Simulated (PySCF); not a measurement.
# C4H4BCl3: a tour of settings

Which settings matter for C4H4BCl3 (`ClB(Cl)[C@]12C[C@H]1[C@@H]2Cl`), and how do bad ones show?

Computed with PySCF 2.14.0, with density-fitted response routines of our own, on a single molecule in the gas phase. Atoms are numbered from 0 throughout.

## (1) The molecule as given

12 atoms, charge 0, multiplicity 1; geometry from: GFN2-xTB.

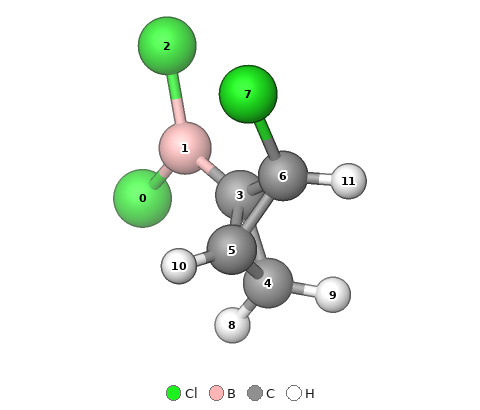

As it starts; chlorine green, boron pink, carbon grey, hydrogen white, atoms numbered; sticks join atoms by distance.

## (2) NMR shieldings: PBE0/pcSseg-1

The job: settings as JSON, then the geometry in Å.

```
{"job": {"kind": "nmr", "xc": "PBE0", "basis": "pcSseg-1"}, "charge": 0, "multiplicity": 1}
Cl     2.429474    -0.723908    -1.631200
B      1.448331     0.491385    -0.885160
Cl     1.833694     2.148630    -1.143662
C      0.312753     0.056583     0.030117
C     -0.155813    -1.323439     0.458651
C     -1.141376    -0.372904    -0.102684
C     -0.797961     0.775462     0.767011
Cl    -1.258113     2.381062     0.238426
H      0.149398    -2.159492    -0.155037
H     -0.184535    -1.539217     1.519713
H     -1.767947    -0.420509    -0.967845
H     -0.866707     0.685663     1.845643
```

Level: GIAO PBE0/pcSseg-1 NMR shielding, non-relativistic, gas phase.

Launch:

```console
$ OMP_NUM_THREADS=1 python probes_run.py task.json out
```

This one command runs all jobs of the session in turn.

Output:

```text
coarse grid: 12784 points
cycle   1  E = -1559.4790008432  dE =  1.444e+00  |g| = 3.271e-01  |ddm| = 3.384e+00
cycle   2  E = -1559.4761440862  dE =  2.857e-03  |g| = 3.757e-01  |ddm| = 7.308e-01
cycle   3  E = -1559.5094755332  dE = -3.333e-02  |g| = 4.984e-02  |ddm| = 3.834e-01
cycle   4  E = -1559.5099564506  dE = -4.809e-04  |g| = 2.720e-02  |ddm| = 8.253e-02
cycle   5  E = -1559.5101239475  dE = -1.675e-04  |g| = 6.794e-03  |ddm| = 3.171e-02
cycle   6  E = -1559.5101339108  dE = -9.963e-06  |g| = 2.203e-03  |ddm| = 8.509e-03
final grid: 112768 points
cycle   7  E = -1559.5530180386  dE = -4.079e-05  |g| = 8.093e-03  |ddm| = 3.167e-02
cycle   8  E = -1559.5530044601  dE =  1.358e-05  |g| = 1.066e-02  |ddm| = 1.877e-02
cycle   9  E = -1559.5530333209  dE = -2.886e-05  |g| = 1.311e-03  |ddm| = 1.190e-02
cycle  10  E = -1559.5530336169  dE = -2.960e-07  |g| = 3.901e-04  |ddm| = 1.612e-03
cycle  11  E = -1559.5530336534  dE = -3.646e-08  |g| = 9.643e-05  |ddm| = 4.390e-04
cycle  12  E = -1559.5530336556  dE = -2.287e-09  |g| = 2.526e-05  |ddm| = 1.351e-04
cycle  13  E = -1559.5530336558  dE = -1.255e-10  |g| = 9.209e-06  |ddm| = 2.864e-05
converged SCF energy = -1559.5530336558

GIAO shielding tensors (ppm)
atom      isotropic    diamagn.    paramagn.     s11        s22        s33       span
  0 Cl     691.587    1147.009    -455.422    419.127    753.404    902.230    483.102
  1 B       42.295     190.074    -147.778     -1.877     42.337     86.426     88.303
  2 Cl     696.107    1146.744    -450.637    410.785    724.640    952.896    542.111
  3 C      171.316     253.326     -82.011    125.633    180.880    207.433     81.800
  4 C      154.888     252.268     -97.380    135.827    155.722    173.115     37.288
  5 C      151.907     251.073     -99.166    119.334    165.257    171.129     51.794
  6 C      128.807     250.442    -121.635     97.974    114.277    174.169     76.195
  7 Cl     805.748    1146.267    -340.519    645.318    708.081   1063.845    418.526
  8 H       29.833      30.597      -0.764     23.677     27.348     38.475     14.799
  9 H       31.072      29.983       1.089     24.764     28.125     40.326     15.562
 10 H       28.827      31.049      -2.222     24.443     26.551     35.488     11.045
 11 H       28.967      29.642      -0.675     20.832     28.950     37.119     16.287
```

Run time: 49 s. Hardware: 1 thread of Arm Neoverse N1, shared host; peak memory 0.81 GiB.

Shifts follow as δ = σ(reference) − σ, with reference shieldings (ppm) from runs at the same level and on the same kind of geometry: ¹H TMS 31.72, ¹³C TMS 186.9, ¹¹B BF3·OEt2 100.1, ³⁵Cl HCl 950. The references are single molecules in the gas phase. Atoms listed in one row are averaged.

| atoms | environment | σ (ppm) | δ (ppm) | δ scaled to CDCl3 |
| --- | --- | --- | --- | --- |
| C6 | three-membered-ring carbon bearing a halogen | 128.8 | 58.1 | 54.8 |
| C5 | three-membered-ring carbon | 151.9 | 35.0 | 32.3 |
| C4 | three-membered-ring carbon | 154.9 | 32.0 | 29.4 |
| C3 | three-membered-ring carbon | 171.3 | 15.6 | 13.3 |
| H10 | hydrogen on a three-membered-ring carbon | 28.83 | 2.89 | 2.83 |
| H11 | hydrogen on a three-membered-ring carbon bearing a halogen | 28.97 | 2.75 | 2.70 |
| H8 | hydrogen on a three-membered-ring carbon | 29.83 | 1.88 | 1.88 |
| H9 | hydrogen on a three-membered-ring carbon | 31.07 | 0.65 | 0.71 |
| Cl0, Cl2 | chlorine bonded to B | 694 | 256 | – |
| Cl7 | chlorine bonded to C | 806 | 144 | – |
| B1 | boron bonded to C, 2 Cl | 42.3 | 57.8 | – |

The scaled column applies a straight-line fit of computed shieldings to shifts measured in CDCl3, with any fitted terms for Cl, Br or S neighbours (root-mean-square error 0.16 ppm for H, 1.9 ppm for C).

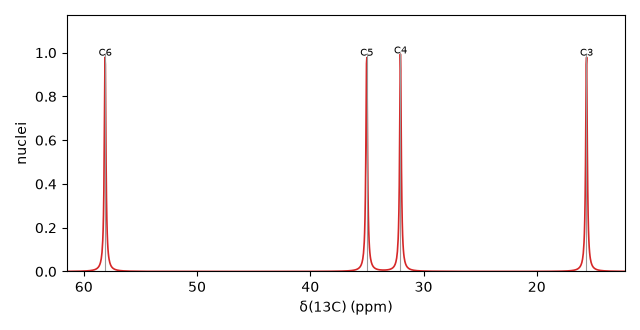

¹³C lines at the computed shifts, without couplings. Lines are broadened to a width of 0.17 ppm (Lorentzian).

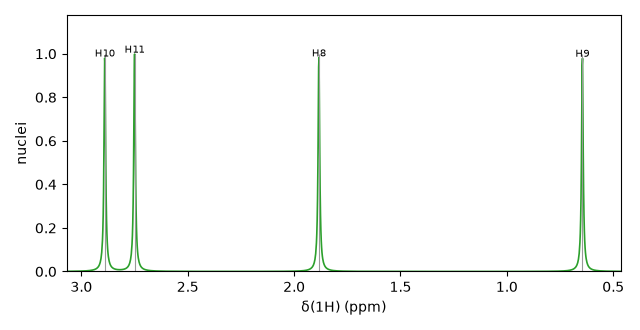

¹H lines at the computed shifts, without couplings. Lines are broadened to a width of 0.01 ppm (Lorentzian).

The run also stored atomic charges by several schemes (e):

| atoms | Mulliken | IAO | Hirshfeld | ESP fit |
| --- | --- | --- | --- | --- |
| Cl0, Cl2 | -0.18 | -0.04 | -0.06 | -0.09 |
| B1 | 0.51 | 0.11 | 0.14 | 0.06 |
| C3 | -0.37 | -0.15 | -0.10 | 0.25 |
| C4 | -0.09 | -0.25 | -0.07 | -0.48 |
| C5 | -0.06 | -0.10 | -0.03 | 0.08 |
| C6 | -0.13 | -0.11 | 0.00 | -0.41 |
| Cl7 | -0.08 | -0.06 | -0.05 | -0.05 |

Hirshfeld charges:

| atom | value (e) |
| --- | --- |
| Cl0 | -0.06 |
| B1 | 0.14 |
| Cl2 | -0.06 |
| C3 | -0.10 |
| C4 | -0.07 |
| C5 | -0.03 |
| C6 | 0.00 |
| Cl7 | -0.05 |
| H8 | 0.05 |
| H9 | 0.05 |
| H10 | 0.07 |
| H11 | 0.05 |

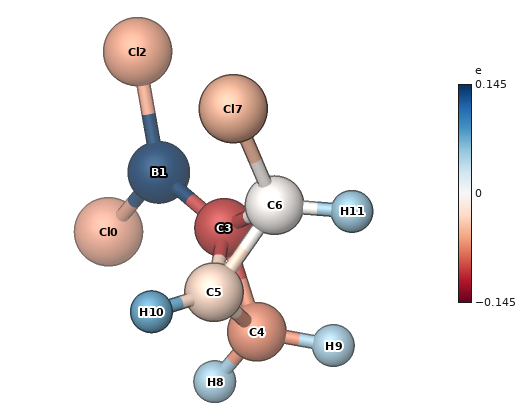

Hirshfeld charges, as colours on the atoms.

Mayer bond orders: Cl0–B1 1.12, B1–Cl2 1.18, B1–C3 1.01, C3–C4 0.96, C4–C5 0.99, C5–C6 0.95, C6–Cl7 1.06, C5–C3 0.72, C6–C3 0.92.

Ring of atoms C3, C4, C5: NICS(0) -45.9, NICS(1) -11.9, NICS(1)zz -21.3 ppm (means of both faces; NICS(1) differs between them: -8.6 and -15.2). The ring holds saturated atoms, so no π current runs round it: these values come from its σ bonds, any local π bonds and neighbouring rings, and say nothing of aromaticity.

In rings of three or four atoms NICS is ruled by the nearby σ bonds, so it says little on aromaticity.

Ring of atoms C3, C5, C6: NICS(0) -45.4, NICS(1) -11.8, NICS(1)zz -20.2 ppm (means of both faces; NICS(1) differs between them: -15.4 and -8.2). The ring holds saturated atoms, so no π current runs round it: these values come from its σ bonds, any local π bonds and neighbouring rings, and say nothing of aromaticity.

The two faces differ (NICS(1)zz -22.7 and -17.7 ppm, in the same order).

In rings of three or four atoms NICS is ruled by the nearby σ bonds, so it says little on aromaticity.

Orbitals, density, ELF and potential are computed afterwards from the orbital file.

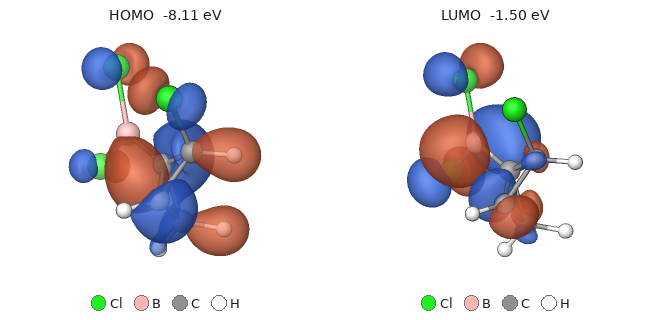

PBE0/pcSseg-1 orbitals near the gap, drawn at the value that encloses 70 % of each; the two colours are the two signs.

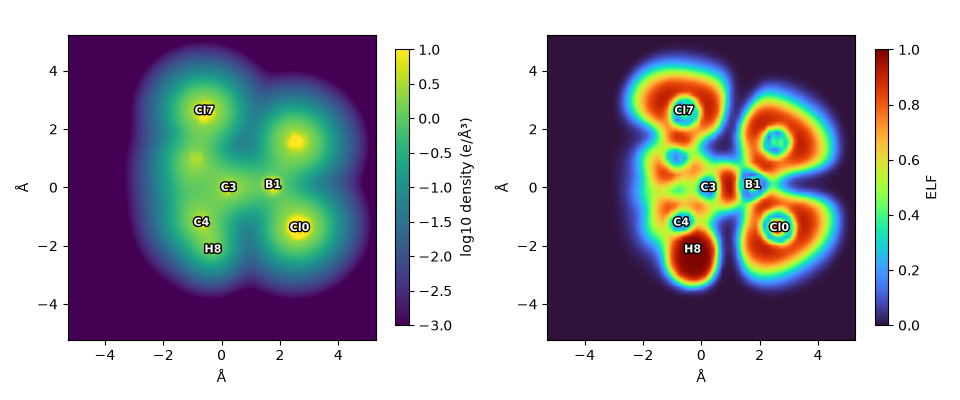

Density (left) and ELF (right) in a plane through or near 6 of the atoms.

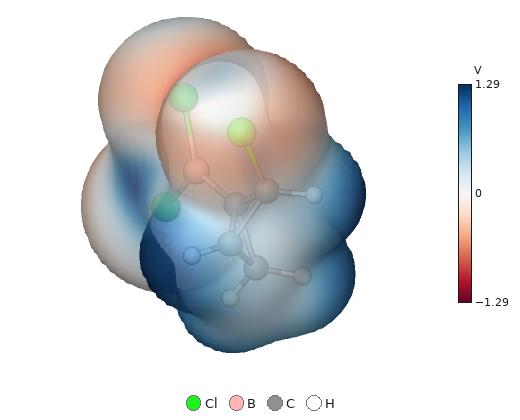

The potential that a unit positive charge feels on the 0.002 e/bohr³ surface, from -0.66 V near Cl7 to 1.29 V near H10.

## (3) Ultraviolet spectrum: PBE0/def2-SVPD

Settings changed since step 2:

```diff
@@ -1,2 +1,2 @@
-{"job": {"kind": "nmr", "xc": "PBE0", "basis": "pcSseg-1"}, "charge": 0, "multiplicity": 1}
+{"job": {"kind": "uv", "xc": "PBE0", "basis": "def2-SVPD", "nstates": 6, "ntriplets": 2}, "charge": 0, "multiplicity": 1}
 Cl     2.429474    -0.723908    -1.631200
```

With the program's defaults for keys left out, this is: TDDFT PBE0/def2-SVPD, vertical, gas phase, core orbitals frozen in the response.

Output:

```text
coarse grid: 12784 points
cycle   1  E = -1558.9159356691  dE =  1.371e+00  |g| = 3.020e-01  |ddm| = 6.591e+00
cycle   2  E = -1558.9143061174  dE =  1.630e-03  |g| = 3.383e-01  |ddm| = 1.601e+00
cycle   3  E = -1558.9426842073  dE = -2.838e-02  |g| = 5.048e-02  |ddm| = 8.620e-01
cycle   4  E = -1558.9432410004  dE = -5.568e-04  |g| = 2.357e-02  |ddm| = 1.785e-01
cycle   5  E = -1558.9433728484  dE = -1.318e-04  |g| = 6.806e-03  |ddm| = 7.428e-02
cycle   6  E = -1558.9433837540  dE = -1.091e-05  |g| = 1.559e-03  |ddm| = 1.623e-02
cycle   7  E = -1558.9433842554  dE = -5.014e-07  |g| = 6.747e-04  |ddm| = 5.344e-03
final grid: 112768 points
cycle   8  E = -1559.1059103943  dE = -3.030e-05  |g| = 6.519e-03  |ddm| = 1.229e-01
cycle   9  E = -1559.1059020750  dE =  8.319e-06  |g| = 8.642e-03  |ddm| = 3.674e-02
cycle  10  E = -1559.1059216874  dE = -1.961e-05  |g| = 8.874e-04  |ddm| = 2.095e-02
cycle  11  E = -1559.1059218987  dE = -2.113e-07  |g| = 1.754e-04  |ddm| = 2.380e-03
cycle  12  E = -1559.1059219046  dE = -5.901e-09  |g| = 8.597e-05  |ddm| = 5.429e-04
cycle  13  E = -1559.1059219064  dE = -1.764e-09  |g| = 1.992e-05  |ddm| = 2.422e-04
cycle  14  E = -1559.1059219065  dE = -9.550e-11  |g| = 7.782e-06  |ddm| = 5.502e-05
converged SCF energy = -1559.1059219065

Static polarisability (au): isotropic 97.182, principal 72.154 106.812 112.579

Singlet excitations
state   eV       nm        f      main configurations
  1   5.4629    227.0   0.04341   H-1->L 0.71, H->L 0.24
  2   5.6858    218.1   0.20457   H->L 0.69, H-1->L 0.25
  3   5.8489    212.0   0.03100   H-2->L 0.79, H-3->L 0.14
  4   6.2612    198.0   0.00279   H-4->L 0.78, H-3->L 0.14
  5   6.4866    191.1   0.02188   H-3->L 0.71, H-4->L 0.16, H-2->L 0.11
  6   6.9578    178.2   0.11096   H-5->L 0.94

Triplet excitations (Tamm-Dancoff, eV): 4.6369 5.2644
```

It took 64 s on 1 thread of Arm Neoverse N1, shared host; peak memory 0.83 GiB.

Frontier orbitals and where they lie:

| orbital | eV | atoms |
| --- | --- | --- |
| HOMO−3 | -9.15 | Cl7 51 %, Cl0 22 %, Cl2 10 % |
| HOMO−2 | -8.89 | Cl2 40 %, Cl7 22 %, Cl0 19 % |
| HOMO−1 | -8.30 | Cl7 52 %, C6 13 %, C5 10 % |
| HOMO | -8.11 | C3 29 %, C5 19 %, C6 11 % |
| LUMO | -1.57 | B1 38 %, Cl2 16 %, Cl0 16 % |
| LUMO+1 | 0.24 | B1 38 %, Cl0 16 %, Cl2 9 % |
| LUMO+2 | 0.61 | Cl7 48 %, C6 15 %, Cl2 10 % |

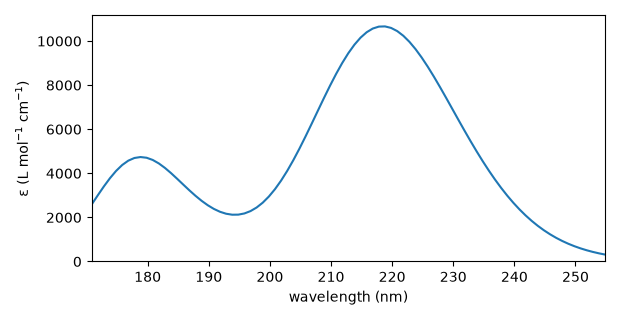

Absorption spectrum: each of the 6 states is a Gaussian band of 0.4 eV half-width at 1/e. Beyond the last state computed it falls off for lack of states.

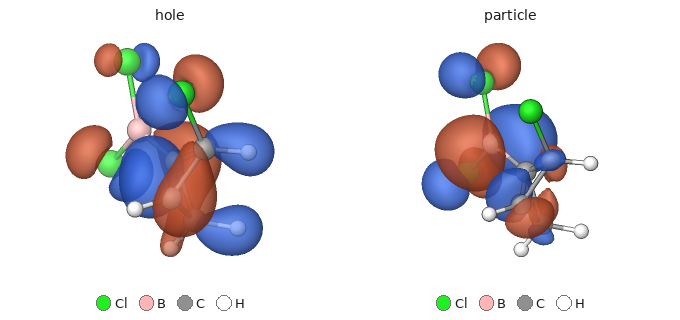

Leading natural transition orbitals of singlet state 2: the electron leaves the hole (left) for the particle orbital (right).

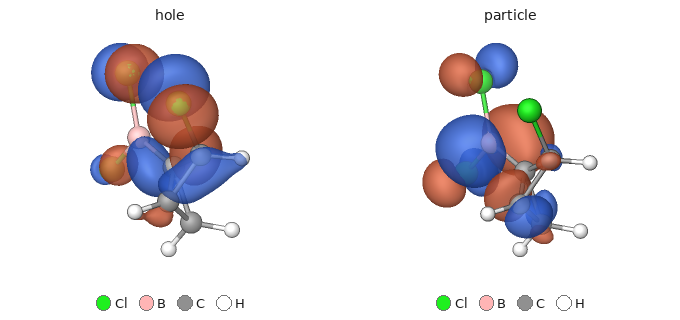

Leading natural transition orbitals of singlet state 1: the electron leaves the hole (left) for the particle orbital (right).

Ground-state properties from the same run:

| property | computed |
| --- | --- |
| dipole moment (D) | 2.53 |
| polarisability (Å³) | 14.40 |
| HOMO–LUMO gap (eV) | 6.54 |
| −ε(HOMO) (eV) | 8.11 |

[end of part 1 of 2]
